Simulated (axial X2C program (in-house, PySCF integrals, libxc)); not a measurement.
# DbCl: relativistic diatomic calculation

System: DbCl, single determinant with Ω = 1.
Method: HF, two-component X2C with atomic mean-field Coulomb and Gaunt terms, Db dyall-cv3z, Cl dyall-av3z (cores contracted) (axial X2C program (in-house, PySCF integrals, libxc)).

Input file:
```
{"zs": [105, 17], "q": 0, "bas": ["dyall-cv3z", "dyall-av3z"], "levels": ["PBE0", "HF", "BP86"], "cc": true, "r0": 2.48, "thr": -1.0, "nmax": 90, "npts": 10, "nst": 2, "ntry": 6}
```

The line is the task of a batch: nuclear charges, charge, bases, the levels to run, a first guess of the distance and further settings. This report covers HF with spin-orbit coupling. The log is that of the reference distance 2.319 Å.

Launched within a batch (the task file carries these settings):
```bash
python <driver script> task.json out
```

Log:
```
two-component X2C + atomic mean field  HF
basis functions 284  fitting functions 1262  grid points 5080
iter        total energy     max residual
   1     -40091.865427063     2.81e+00
   2     -40091.925254247     1.79e-02
   3     -40091.930464048     1.59e-01
   4     -40091.935738032     1.78e-01
   5     -40091.938013249     5.96e-02
   6     -40091.939576603     5.69e-02
   7     -40091.939962519     3.69e-02
   8     -40091.940209190     3.74e-03
   9     -40091.940306457     1.39e-02
  10     -40091.940337962     7.14e-03
  11     -40091.940345792     5.31e-04
  12     -40091.940347088     8.43e-04
  13     -40091.940347400     4.08e-04
  14     -40091.940347483     3.31e-05
  15     -40091.940347511     1.06e-04
  16     -40091.940347519     6.16e-05
  17     -40091.940347523     5.68e-06
  18     -40091.940347524     2.12e-05
  19     -40091.940347525     1.67e-05
  20     -40091.940347525     4.21e-06
  21     -40091.940347525     2.33e-06
converged
one-electron -54908.41434541  Coulomb 15104.90465224  exact exchange -646.44059871  xc functional 0.00000000  nuclear repulsion 407.32269146  atomic mean-field constant -49.31274710
correlated 12  virtual 342  natural virtual 90  E(MP2) -0.260942512  MP2 remainder -0.012354298
iter   CCSD correlation   residual
   1     -0.264457649   1.18e-01
   2     -0.272193083   5.79e-02
   3     -0.274475794   3.37e-02
   4     -0.275017626   1.96e-02
   5     -0.275371273   9.55e-03
   6     -0.275493733   5.52e-03
   7     -0.275541315   3.04e-03
   8     -0.275566982   1.44e-03
   9     -0.275563861   6.40e-04
  10     -0.275571893   2.88e-04
  11     -0.275572839   1.40e-04
  12     -0.275573778   6.52e-05
  13     -0.275573714   3.26e-05
  14     -0.275574023   1.82e-05
  15     -0.275574179   1.06e-05
  16     -0.275574364   6.51e-06
  17     -0.275574466   4.20e-06
  18     -0.275574537   2.68e-06
  19     -0.275574581   1.63e-06
  20     -0.275574598   8.43e-07
(T) -0.012287620649364759  T1 0.0465  D1 0.1468  max T2 0.078
```

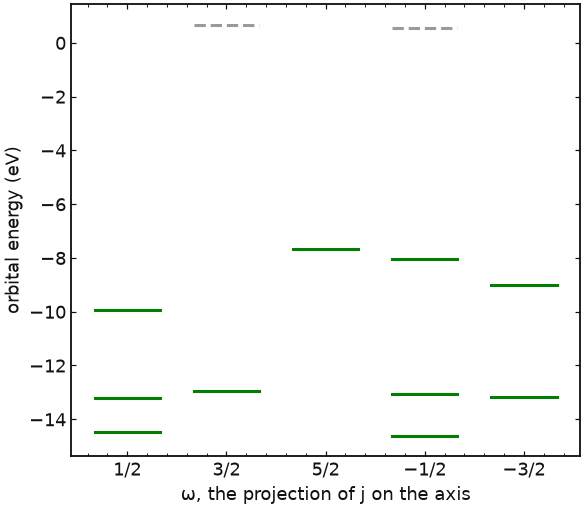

Orbital energies near the frontier at 2.32 Å, filled (solid) and empty (dashed). The highest filled spinor (5/2; 99 % Db d) lies at −7.67 eV, the lowest empty one (−1/2; 54 % Db p, 26 % Db s) at 0.55 eV.

Outcome:

| quantity | value |
| --- | --- |
| outcome | not converged in a step after the SCF shown |
| hardware | 1 thread of Arm Neoverse V1, 24 GiB of memory available, shared host |
| wall time | 19 s |
| peak memory | 0.84 GiB |

Diagnosis:

The SCF whose log is shown converged, but a later step did not. The run therefore gave no full result. Hartree–Fock lacks correlation, so it usually binds too weakly.
